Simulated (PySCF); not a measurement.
# C$_{5}$H$_{13}$AlBF$_{2}$N: what the fields show

The calculation's input:

```
{"job": {"kind": "nmr", "xc": "PBE0", "basis": "pcSseg-1"}, "charge": 0, "multiplicity": 1}
C      1.686307     0.573032     1.074887
N      0.708337     0.001494     0.143699
C      1.268683    -0.062603    -1.214196
Al     0.127031    -1.926746     0.695881
C     -1.699774    -1.549545    -0.035046
C     -1.685181    -0.095071    -0.524687
C     -0.595049     0.718697     0.206224
B     -0.602788     2.230505    -0.228591
F      0.423434     2.856945    -0.778435
F     -1.695476     2.943536    -0.046946
H      1.265787     0.575769     2.089435
H      2.590763    -0.050525     1.082890
H      1.965725     1.599842     0.784749
H      2.186916    -0.663169    -1.189474
H      0.563623    -0.563819    -1.889638
H      1.498340     0.941195    -1.604014
H      1.165975    -2.871016    -0.083690
H      0.262700    -1.841166     2.298406
H     -2.433599    -1.656672     0.782539
H     -2.034133    -2.225967    -0.837297
H     -2.645230     0.426261    -0.373769
H     -1.499590    -0.051983    -1.611639
H     -0.880495     0.715431     1.276400
```

Run with:

```sh
OMP_NUM_THREADS=1 python probes_run.py task.json out
```

Geometry: PBE0-D3(BJ)/def2-SVP.

The calculation used PySCF, PBE0/pcSseg-1, SCF density, gas phase, non-relativistic.

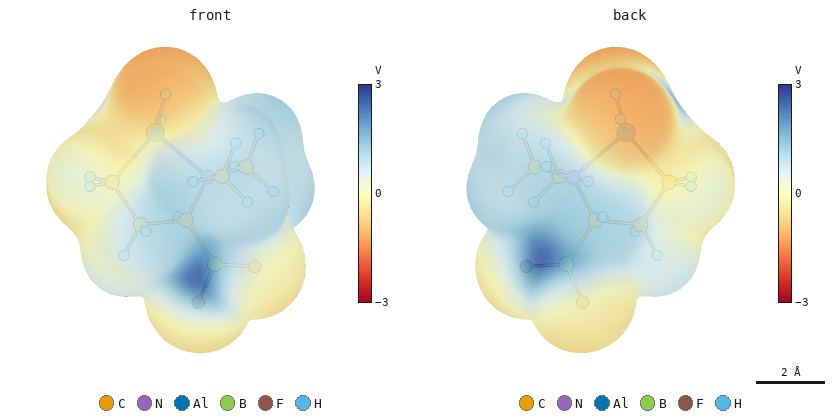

Figure 1. The molecular electrostatic potential painted on the density surface at 0.002 e/bohr³, seen from the front and from behind; the colour scale runs from red (negative) to blue (positive).

> Where is the surface potential most negative and most positive?

The most negative region (about −1.2 V) lies over H17 and H18, the most positive (about +2.5 V) over B8.

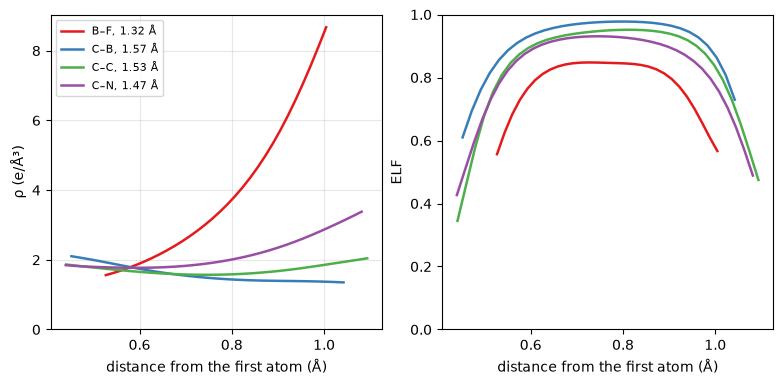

Figure 2. Electron density and electron localisation function along straight lines between neighbouring atoms. The curves leave out the atomic cores.

> Compare the contacts.

B–F (1.32 Å): the density is about 2.3 e/Å³ at the midpoint; the ELF peaks at about 0.85 between the atoms, as expected for a shared but strongly polarised pair.
C–B (1.57 Å): ρ at the midpoint is about 1.4 e/Å³; the ELF peaks at about 1 between the atoms (localised, covalent bonding).
C–C (1.53 Å): ρ is about 1.6 e/Å³ halfway; the ELF peaks at about 0.95 between the atoms: a covalent bond.
C–N (1.47 Å): ρ is about 1.9 e/Å³ halfway; the ELF peaks at about 0.95 between the atoms, as expected for a shared electron pair.

The PBE0/pcSseg-1 NMR shielding run behind this (23 atoms in its input) took 60 s on one thread of Arm Neoverse V2, with a peak memory of 1.2 GiB. The host was shared, so the time is rough.
